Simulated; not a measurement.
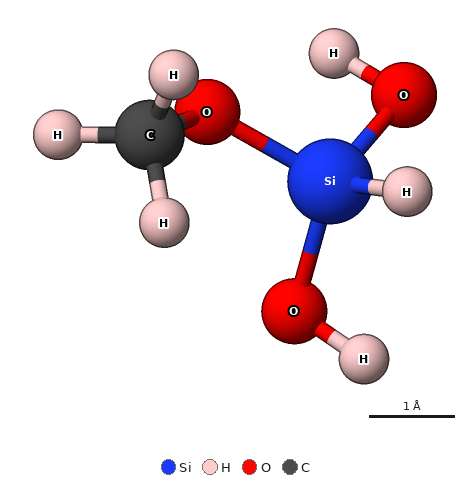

Fig. 1: The structure as given in the input (ball-and-stick view, seen at a tilt). Bond lengths as drawn: C–H 1.10 to 1.13 Å, C–O 1.44 Å, H–O 1.05 Å, H–Si 1.44 Å and O–Si 1.69 to 1.72 Å.

Molecular dynamics of CH6O3Si (part 1 of 5)

- system: CH6O3Si
- method: RKS BLYP-D4/STO-3G

It belongs to a series of runs on one base structure; here: dynamics from the last frame of an earlier run.

Input file:
```yaml
crystal:
  periodic: [false, false, false]
  atoms:
    - { symbol: Si, position_ang: [-0.354966, -0.009098, 0.208569] }
    - { symbol: H, position_ang: [-1.157937, 0.389165, 1.336935] }
    - { symbol: O, position_ang: [1.229674, 0.242336, 0.802636] }
    - { symbol: H, position_ang: [1.676408, 0.507809, -0.113066] }
    - { symbol: O, position_ang: [-0.430219, 0.944851, -1.185071] }
    - { symbol: C, position_ang: [-1.73847, 1.411881, -1.582088] }
    - { symbol: H, position_ang: [-1.989269, 2.418797, -1.15475] }
    - { symbol: H, position_ang: [-1.784001, 1.399237, -2.678653] }
    - { symbol: H, position_ang: [-2.587446, 0.728237, -1.287998] }
    - { symbol: O, position_ang: [-0.702815, -1.619884, -0.289819] }
    - { symbol: H, position_ang: [-1.091124, -2.009412, 0.599975] }
basis:
  gaussian: { orbitals: STO-3G }
hamiltonian:
  xc: blyp
  dispersion: d4
md:
  timestep: 0.5
  n_steps: 150
  ensemble: nvt_nose_hoover
  temperature: 700.0
  initial_velocities: maxwell_boltzmann
  seed: 568779
  nose_hoover: { tau: 50.0, chain_length: 5 }
```

Machine: 1 thread of AMD EPYC (Zen 3), 32 GiB of memory available, shared host.

Run as:
```bash
dft run input.yaml --threads 1 --pin off --max-ram 2048MiB --backend cpu --events-out ev --progress --plain --runs-dir out
```

The program's output:
```
Engine: dft, x86_64-unknown-linux-gnu
Functional definition: BLYP
  parameter beta = 0.0042
  parameter a = 0.04918
  parameter b = 0.132
  parameter c = 0.2533
  parameter d = 0.349
  exchange = b88_x(beta = beta)
  correlation = lyp_c(a = a, b = b, c = c, d = d)
507 factors; integrals over basis functions are off by at most 1.1e-5 eV
mean field evaluation 1: about -14956.2777 eV, gradient 3.5e1 eV
mean field evaluation 2: about -14950.6368 eV, gradient 5.6e1 eV
mean field evaluation 4: about -14960.3574 eV, gradient 2.2e0 eV
mean field evaluation 8: about -14960.2843 eV, gradient 3.7e-2 eV
mean field -14960.28428211 eV, -549.7803069227 hartree, gradient 2.1e-5 eV, S^2 0.000000; 0 other end points of the search recorded, 0 dependent functions left out
the calculation of the forces begins
reference -14960.28454026 eV, -549.7803164095 hartree; 25, 25 occupied and 10, 10 virtual orbitals, 507 factors
md step     0: t =     0.00 fs  T =   700.0 K  F+E_penalty+E_count = -14960.72277947 eV  E_kin = 0.814338 eV  conserved = -14959.90844148 eV  (24 SCF iters)
these checks for a lower state are left out or cut short: starts, cluster_reference, orbital_swaps, neighbouring_geometries, increment
507 factors; integrals over basis functions are off by at most 1.1e-5 eV
mean field evaluation 16: about -14960.3335 eV, gradient 1.2e0 eV
mean field -14960.24617386 eV, -549.7789064704 hartree, gradient 1.1e-5 eV, S^2 0.000000; 0 other end points of the search recorded, 0 dependent functions left out
the calculation of the forces begins
reference -14960.24643123 eV, -549.7789159284 hartree; 25, 25 occupied and 10, 10 virtual orbitals, 507 factors
md step     1: t =     0.50 fs  T =   668.4 K  F+E_penalty+E_count = -14960.68467216 eV  E_kin = 0.777538 eV  conserved = -14959.90713470 eV  (28 SCF iters, 3 dispersion substeps)
[... from here on the SCF iterations and repeated set-up lines of each step are left out, up to the last step ...]
md step     2: t =     1.00 fs  T =   582.4 K  F+E_penalty+E_count = -14960.58239392 eV  E_kin = 0.677574 eV  conserved = -14959.90482953 eV  (27 SCF iters, 3 dispersion substeps)
md step     3: t =     1.50 fs  T =   470.8 K  F+E_penalty+E_count = -14960.45006600 eV  E_kin = 0.547750 eV  conserved = -14959.90235366 eV  (27 SCF iters, 3 dispersion substeps)
md step     4: t =     2.00 fs  T =   365.7 K  F+E_penalty+E_count = -14960.32563095 eV  E_kin = 0.425395 eV  conserved = -14959.90032628 eV  (28 SCF iters, 3 dispersion substeps)
md step     5: t =     2.50 fs  T =   293.7 K  F+E_penalty+E_count = -14960.24063630 eV  E_kin = 0.341652 eV  conserved = -14959.89915236 eV  (28 SCF iters, 3 dispersion substeps)
md step     6: t =     3.00 fs  T =   270.5 K  F+E_penalty+E_count = -14960.21346967 eV  E_kin = 0.314728 eV  conserved = -14959.89901457 eV  (28 SCF iters, 3 dispersion substeps)
md step     7: t =     3.50 fs  T =   298.1 K  F+E_penalty+E_count = -14960.24628784 eV  E_kin = 0.346839 eV  conserved = -14959.89986909 eV  (28 SCF iters, 3 dispersion substeps)
md step     8: t =     4.00 fs  T =   365.2 K  F+E_penalty+E_count = -14960.32566616 eV  E_kin = 0.424819 eV  conserved = -14959.90148292 eV  (29 SCF iters, 3 dispersion substeps)
md step     9: t =     4.50 fs  T =   450.3 K  F+E_penalty+E_count = -14960.42634868 eV  E_kin = 0.523800 eV  conserved = -14959.90349438 eV  (29 SCF iters, 3 dispersion substeps)
md step    10: t =     5.00 fs  T =   527.0 K  F+E_penalty+E_count = -14960.51721630 eV  E_kin = 0.613135 eV  conserved = -14959.90543823 eV  (28 SCF iters, 3 dispersion substeps)
md step    11: t =     5.50 fs  T =   570.9 K  F+E_penalty+E_count = -14960.56901249 eV  E_kin = 0.664111 eV  conserved = -14959.90675393 eV  (27 SCF iters, 3 dispersion substeps)
md step    12: t =     6.00 fs  T =   566.3 K  F+E_penalty+E_count = -14960.56334975 eV  E_kin = 0.658847 eV  conserved = -14959.90689375 eV  (28 SCF iters, 3 dispersion substeps)
md step    13: t =     6.50 fs  T =   514.3 K  F+E_penalty+E_count = -14960.50100006 eV  E_kin = 0.598338 eV  conserved = -14959.90559041 eV  (27 SCF iters, 3 dispersion substeps)
md step    14: t =     7.00 fs  T =   434.7 K  F+E_penalty+E_count = -14960.40536249 eV  E_kin = 0.505650 eV  conserved = -14959.90314178 eV  (28 SCF iters, 3 dispersion substeps)
md step    15: t =     7.50 fs  T =   361.4 K  F+E_penalty+E_count = -14960.31698619 eV  E_kin = 0.420386 eV  conserved = -14959.90048619 eV  (28 SCF iters, 3 dispersion substeps)
md step    16: t =     8.00 fs  T =   329.9 K  F+E_penalty+E_count = -14960.27837617 eV  E_kin = 0.383758 eV  conserved = -14959.89893968 eV  (27 SCF iters, 3 dispersion substeps)
md step    17: t =     8.50 fs  T =   360.0 K  F+E_penalty+E_count = -14960.31357471 eV  E_kin = 0.418824 eV  conserved = -14959.89954973 eV  (25 SCF iters, 3 dispersion substeps)
md step    18: t =     9.00 fs  T =   443.5 K  F+E_penalty+E_count = -14960.41277825 eV  E_kin = 0.515968 eV  conserved = -14959.90221181 eV  (27 SCF iters, 3 dispersion substeps)
md step    19: t =     9.50 fs  T =   546.0 K  F+E_penalty+E_count = -14960.53449765 eV  E_kin = 0.635208 eV  conserved = -14959.90547552 eV  (27 SCF iters, 3 dispersion substeps)
md step    20: t =    10.00 fs  T =   624.8 K  F+E_penalty+E_count = -14960.62727125 eV  E_kin = 0.726818 eV  conserved = -14959.90759883 eV  (28 SCF iters, 3 dispersion substeps)
md step    21: t =    10.50 fs  T =   650.2 K  F+E_penalty+E_count = -14960.65593625 eV  E_kin = 0.756407 eV  conserved = -14959.90773972 eV  (28 SCF iters, 3 dispersion substeps)
md step    22: t =    11.00 fs  T =   617.5 K  F+E_penalty+E_count = -14960.61527456 eV  E_kin = 0.718400 eV  conserved = -14959.90615679 eV  (28 SCF iters, 3 dispersion substeps)
md step    23: t =    11.50 fs  T =   544.7 K  F+E_penalty+E_count = -14960.52712289 eV  E_kin = 0.633691 eV  conserved = -14959.90371624 eV  (28 SCF iters, 3 dispersion substeps)
md step    24: t =    12.00 fs  T =   461.9 K  F+E_penalty+E_count = -14960.42752066 eV  E_kin = 0.537304 eV  conserved = -14959.90139596 eV  (28 SCF iters, 3 dispersion substeps)
md step    25: t =    12.50 fs  T =   398.4 K  F+E_penalty+E_count = -14960.35150901 eV  E_kin = 0.463516 eV  conserved = -14959.89997307 eV  (28 SCF iters, 3 dispersion substeps)
md step    26: t =    13.00 fs  T =   372.8 K  F+E_penalty+E_count = -14960.32081973 eV  E_kin = 0.433745 eV  conserved = -14959.89981335 eV  (29 SCF iters, 3 dispersion substeps)
md step    27: t =    13.50 fs  T =   387.4 K  F+E_penalty+E_count = -14960.33792820 eV  E_kin = 0.450665 eV  conserved = -14959.90079166 eV  (28 SCF iters, 3 dispersion substeps)
md step    28: t =    14.00 fs  T =   429.6 K  F+E_penalty+E_count = -14960.38776431 eV  E_kin = 0.499777 eV  conserved = -14959.90240945 eV  (27 SCF iters, 3 dispersion substeps)
md step    29: t =    14.50 fs  T =   478.6 K  F+E_penalty+E_count = -14960.44538438 eV  E_kin = 0.556826 eV  conserved = -14959.90401726 eV  (28 SCF iters, 3 dispersion substeps)
md step    30: t =    15.00 fs  T =   513.9 K  F+E_penalty+E_count = -14960.48617437 eV  E_kin = 0.597791 eV  conserved = -14959.90501521 eV  (27 SCF iters, 3 dispersion substeps)
md step    31: t =    15.50 fs  T =   522.7 K  F+E_penalty+E_count = -14960.49523678 eV  E_kin = 0.608067 eV  conserved = -14959.90506180 eV  (28 SCF iters, 3 dispersion substeps)
md step    32: t =    16.00 fs  T =   504.9 K  F+E_penalty+E_count = -14960.47250494 eV  E_kin = 0.587351 eV  conserved = -14959.90433010 eV  (28 SCF iters, 3 dispersion substeps)
md step    33: t =    16.50 fs  T =   470.1 K  F+E_penalty+E_count = -14960.42992946 eV  E_kin = 0.546831 eV  conserved = -14959.90352854 eV  (28 SCF iters, 3 dispersion substeps)
md step    34: t =    17.00 fs  T =   429.2 K  F+E_penalty+E_count = -14960.38103241 eV  E_kin = 0.499356 eV  conserved = -14959.90330027 eV  (27 SCF iters, 3 dispersion substeps)
md step    35: t =    17.50 fs  T =   387.7 K  F+E_penalty+E_count = -14960.33168782 eV  E_kin = 0.451003 eV  conserved = -14959.90343360 eV  (26 SCF iters, 3 dispersion substeps)
md step    36: t =    18.00 fs  T =   346.9 K  F+E_penalty+E_count = -14960.28280047 eV  E_kin = 0.403541 eV  conserved = -14959.90306148 eV  (28 SCF iters, 3 dispersion substeps)
md step    37: t =    18.50 fs  T =   313.4 K  F+E_penalty+E_count = -14960.24172762 eV  E_kin = 0.364605 eV  conserved = -14959.90191191 eV  (28 SCF iters, 3 dispersion substeps)
md step    38: t =    19.00 fs  T =   301.0 K  F+E_penalty+E_count = -14960.22537908 eV  E_kin = 0.350172 eV  conserved = -14959.90095868 eV  (27 SCF iters, 3 dispersion substeps)
md step    39: t =    19.50 fs  T =   319.7 K  F+E_penalty+E_count = -14960.24652320 eV  E_kin = 0.371925 eV  conserved = -14959.90136710 eV  (27 SCF iters, 3 dispersion substeps)
md step    40: t =    20.00 fs  T =   363.3 K  F+E_penalty+E_count = -14960.29777361 eV  E_kin = 0.422652 eV  conserved = -14959.90305583 eV  (28 SCF iters, 3 dispersion substeps)
md step    41: t =    20.50 fs  T =   410.3 K  F+E_penalty+E_count = -14960.35284578 eV  E_kin = 0.477370 eV  conserved = -14959.90477796 eV  (28 SCF iters, 3 dispersion substeps)
md step    42: t =    21.00 fs  T =   438.3 K  F+E_penalty+E_count = -14960.38444144 eV  E_kin = 0.509913 eV  conserved = -14959.90537779 eV  (27 SCF iters, 3 dispersion substeps)
md step    43: t =    21.50 fs  T =   437.9 K  F+E_penalty+E_count = -14960.38154330 eV  E_kin = 0.509424 eV  conserved = -14959.90461040 eV  (27 SCF iters, 3 dispersion substeps)
md step    44: t =    22.00 fs  T =   416.7 K  F+E_penalty+E_count = -14960.35374620 eV  E_kin = 0.484819 eV  conserved = -14959.90306238 eV  (28 SCF iters, 3 dispersion substeps)
md step    45: t =    22.50 fs  T =   392.8 K  F+E_penalty+E_count = -14960.32287927 eV  E_kin = 0.456937 eV  conserved = -14959.90167891 eV  (27 SCF iters, 3 dispersion substeps)
md step    46: t =    23.00 fs  T =   382.5 K  F+E_penalty+E_count = -14960.30886697 eV  E_kin = 0.444960 eV  conserved = -14959.90122305 eV  (28 SCF iters, 3 dispersion substeps)
md step    47: t =    23.50 fs  T =   391.4 K  F+E_penalty+E_count = -14960.31818950 eV  E_kin = 0.455288 eV  conserved = -14959.90183963 eV  (28 SCF iters, 3 dispersion substeps)
md step    48: t =    24.00 fs  T =   412.0 K  F+E_penalty+E_count = -14960.34156827 eV  E_kin = 0.479263 eV  conserved = -14959.90297641 eV  (27 SCF iters, 3 dispersion substeps)
md step    49: t =    24.50 fs  T =   430.5 K  F+E_penalty+E_count = -14960.36204772 eV  E_kin = 0.500821 eV  conserved = -14959.90376215 eV  (28 SCF iters, 3 dispersion substeps)
md step    50: t =    25.00 fs  T =   437.4 K  F+E_penalty+E_count = -14960.36791554 eV  E_kin = 0.508830 eV  conserved = -14959.90358714 eV  (28 SCF iters, 3 dispersion substeps)
md step    51: t =    25.50 fs  T =   434.7 K  F+E_penalty+E_count = -14960.36170905 eV  E_kin = 0.505674 eV  conserved = -14959.90255875 eV  (28 SCF iters, 3 dispersion substeps)
md step    52: t =    26.00 fs  T =   434.5 K  F+E_penalty+E_count = -14960.35845252 eV  E_kin = 0.505489 eV  conserved = -14959.90154905 eV  (27 SCF iters, 3 dispersion substeps)
md step    53: t =    26.50 fs  T =   448.6 K  F+E_penalty+E_count = -14960.37273961 eV  E_kin = 0.521860 eV  conserved = -14959.90160650 eV  (26 SCF iters, 3 dispersion substeps)
md step    54: t =    27.00 fs  T =   475.9 K  F+E_penalty+E_count = -14960.40359208 eV  E_kin = 0.553599 eV  conserved = -14959.90300898 eV  (24 SCF iters, 3 dispersion substeps)
md step    55: t =    27.50 fs  T =   499.6 K  F+E_penalty+E_count = -14960.43063809 eV  E_kin = 0.581240 eV  conserved = -14959.90487521 eV  (27 SCF iters, 3 dispersion substeps)
md step    56: t =    28.00 fs  T =   497.9 K  F+E_penalty+E_count = -14960.42701747 eV  E_kin = 0.579242 eV  conserved = -14959.90581347 eV  (28 SCF iters, 3 dispersion substeps)
md step    57: t =    28.50 fs  T =   460.2 K  F+E_penalty+E_count = -14960.37980262 eV  E_kin = 0.535373 eV  conserved = -14959.90496867 eV  (28 SCF iters, 3 dispersion substeps)
md step    58: t =    29.00 fs  T =   397.7 K  F+E_penalty+E_count = -14960.30255405 eV  E_kin = 0.462713 eV  conserved = -14959.90266281 eV  (28 SCF iters, 3 dispersion substeps)
md step    59: t =    29.50 fs  T =   339.4 K  F+E_penalty+E_count = -14960.23029164 eV  E_kin = 0.394816 eV  conserved = -14959.90030271 eV  (29 SCF iters, 3 dispersion substeps)
md step    60: t =    30.00 fs  T =   314.3 K  F+E_penalty+E_count = -14960.19845312 eV  E_kin = 0.365622 eV  conserved = -14959.89948254 eV  (30 SCF iters, 3 dispersion substeps)
md step    61: t =    30.50 fs  T =   332.9 K  F+E_penalty+E_count = -14960.21945432 eV  E_kin = 0.387246 eV  conserved = -14959.90071514 eV  (29 SCF iters, 3 dispersion substeps)
md step    62: t =    31.00 fs  T =   380.6 K  F+E_penalty+E_count = -14960.27511498 eV  E_kin = 0.442735 eV  conserved = -14959.90298169 eV  (28 SCF iters, 3 dispersion substeps)
md step    63: t =    31.50 fs  T =   429.5 K  F+E_penalty+E_count = -14960.33126543 eV  E_kin = 0.499642 eV  conserved = -14959.90465709 eV  (29 SCF iters, 3 dispersion substeps)
md step    64: t =    32.00 fs  T =   457.8 K  F+E_penalty+E_count = -14960.36162801 eV  E_kin = 0.532583 eV  conserved = -14959.90479108 eV  (28 SCF iters, 3 dispersion substeps)
md step    65: t =    32.50 fs  T =   461.9 K  F+E_penalty+E_count = -14960.36237093 eV  E_kin = 0.537333 eV  conserved = -14959.90364317 eV  (29 SCF iters, 3 dispersion substeps)
md step    66: t =    33.00 fs  T =   453.9 K  F+E_penalty+E_count = -14960.34884428 eV  E_kin = 0.528007 eV  conserved = -14959.90233645 eV  (28 SCF iters, 3 dispersion substeps)
md step    67: t =    33.50 fs  T =   448.6 K  F+E_penalty+E_count = -14960.33941944 eV  E_kin = 0.521905 eV  conserved = -14959.90191151 eV  (27 SCF iters, 3 dispersion substeps)
md step    68: t =    34.00 fs  T =   451.6 K  F+E_penalty+E_count = -14960.34040919 eV  E_kin = 0.525334 eV  conserved = -14959.90241072 eV  (28 SCF iters, 3 dispersion substeps)
md step    69: t =    34.50 fs  T =   457.8 K  F+E_penalty+E_count = -14960.34513046 eV  E_kin = 0.532573 eV  conserved = -14959.90290836 eV  (27 SCF iters, 3 dispersion substeps)
md step    70: t =    35.00 fs  T =   462.1 K  F+E_penalty+E_count = -14960.34666753 eV  E_kin = 0.537575 eV  conserved = -14959.90254081 eV  (28 SCF iters, 3 dispersion substeps)
md step    71: t =    35.50 fs  T =   468.6 K  F+E_penalty+E_count = -14960.34993750 eV  E_kin = 0.545124 eV  conserved = -14959.90144077 eV  (27 SCF iters, 3 dispersion substeps)
md step    72: t =    36.00 fs  T =   489.2 K  F+E_penalty+E_count = -14960.36977429 eV  E_kin = 0.569077 eV  conserved = -14959.90064388 eV  (24 SCF iters, 3 dispersion substeps)
md step    73: t =    36.50 fs  T =   531.8 K  F+E_penalty+E_count = -14960.41625014 eV  E_kin = 0.618693 eV  conserved = -14959.90108635 eV  (27 SCF iters, 3 dispersion substeps)
md step    74: t =    37.00 fs  T =   589.9 K  F+E_penalty+E_count = -14960.48141296 eV  E_kin = 0.686217 eV  conserved = -14959.90270406 eV  (27 SCF iters, 3 dispersion substeps)
md step    75: t =    37.50 fs  T =   642.7 K  F+E_penalty+E_count = -14960.54024754 eV  E_kin = 0.747628 eV  conserved = -14959.90453217 eV  (27 SCF iters, 3 dispersion substeps)
md step    76: t =    38.00 fs  T =   666.9 K  F+E_penalty+E_count = -14960.56474735 eV  E_kin = 0.775819 eV  conserved = -14959.90554604 eV  (27 SCF iters, 3 dispersion substeps)
md step    77: t =    38.50 fs  T =   649.5 K  F+E_penalty+E_count = -14960.53943120 eV  E_kin = 0.755544 eV  conserved = -14959.90525424 eV  (27 SCF iters, 3 dispersion substeps)
md step    78: t =    39.00 fs  T =   594.4 K  F+E_penalty+E_count = -14960.46929704 eV  E_kin = 0.691455 eV  conserved = -14959.90371727 eV  (27 SCF iters, 3 dispersion substeps)
md step    79: t =    39.50 fs  T =   522.3 K  F+E_penalty+E_count = -14960.37907354 eV  E_kin = 0.607616 eV  conserved = -14959.90140824 eV  (27 SCF iters, 3 dispersion substeps)
md step    80: t =    40.00 fs  T =   464.0 K  F+E_penalty+E_count = -14960.30544852 eV  E_kin = 0.539817 eV  conserved = -14959.89921817 eV  (27 SCF iters, 3 dispersion substeps)
md step    81: t =    40.50 fs  T =   448.2 K  F+E_penalty+E_count = -14960.28273510 eV  E_kin = 0.521395 eV  conserved = -14959.89832975 eV  (27 SCF iters, 3 dispersion substeps)
md step    82: t =    41.00 fs  T =   486.4 K  F+E_penalty+E_count = -14960.32485482 eV  E_kin = 0.565841 eV  conserved = -14959.89953280 eV  (28 SCF iters, 3 dispersion substeps)
md step    83: t =    41.50 fs  T =   564.0 K  F+E_penalty+E_count = -14960.41395480 eV  E_kin = 0.656094 eV  conserved = -14959.90239018 eV  (28 SCF iters, 3 dispersion substeps)
md step    84: t =    42.00 fs  T =   645.5 K  F+E_penalty+E_count = -14960.50713513 eV  E_kin = 0.750980 eV  conserved = -14959.90533334 eV  (27 SCF iters, 3 dispersion substeps)
md step    85: t =    42.50 fs  T =   693.9 K  F+E_penalty+E_count = -14960.55969470 eV  E_kin = 0.807275 eV  conserved = -14959.90676574 eV  (27 SCF iters, 3 dispersion substeps)
md step    86: t =    43.00 fs  T =   690.0 K  F+E_penalty+E_count = -14960.54909642 eV  E_kin = 0.802663 eV  conserved = -14959.90612611 eV  (27 SCF iters, 3 dispersion substeps)
md step    87: t =    43.50 fs  T =   640.0 K  F+E_penalty+E_count = -14960.48384852 eV  E_kin = 0.744549 eV  conserved = -14959.90413754 eV  (27 SCF iters, 3 dispersion substeps)
md step    88: t =    44.00 fs  T =   568.0 K  F+E_penalty+E_count = -14960.39338407 eV  E_kin = 0.660833 eV  conserved = -14959.90207704 eV  (27 SCF iters, 3 dispersion substeps)
md step    89: t =    44.50 fs  T =   500.8 K  F+E_penalty+E_count = -14960.30950785 eV  E_kin = 0.582568 eV  conserved = -14959.90063752 eV  (27 SCF iters, 3 dispersion substeps)
md step    90: t =    45.00 fs  T =   458.1 K  F+E_penalty+E_count = -14960.25519532 eV  E_kin = 0.532890 eV  conserved = -14959.89977674 eV  (25 SCF iters, 3 dispersion substeps)
md step    91: t =    45.50 fs  T =   451.1 K  F+E_penalty+E_count = -14960.24329076 eV  E_kin = 0.524774 eV  conserved = -14959.89960258 eV  (27 SCF iters, 3 dispersion substeps)
md step    92: t =    46.00 fs  T =   480.2 K  F+E_penalty+E_count = -14960.27434758 eV  E_kin = 0.558682 eV  conserved = -14959.90048985 eV  (27 SCF iters, 3 dispersion substeps)
md step    93: t =    46.50 fs  T =   532.1 K  F+E_penalty+E_count = -14960.33227959 eV  E_kin = 0.619017 eV  conserved = -14959.90218384 eV  (27 SCF iters, 3 dispersion substeps)
```

Cost: the BLYP-D4/STO-3G dynamics run behind this (11 atoms in its input) took 4.2 min (wall time) on one thread of AMD EPYC 7R43 (Zen 3). The machine was shared, so the time is rough. The program was a development build.
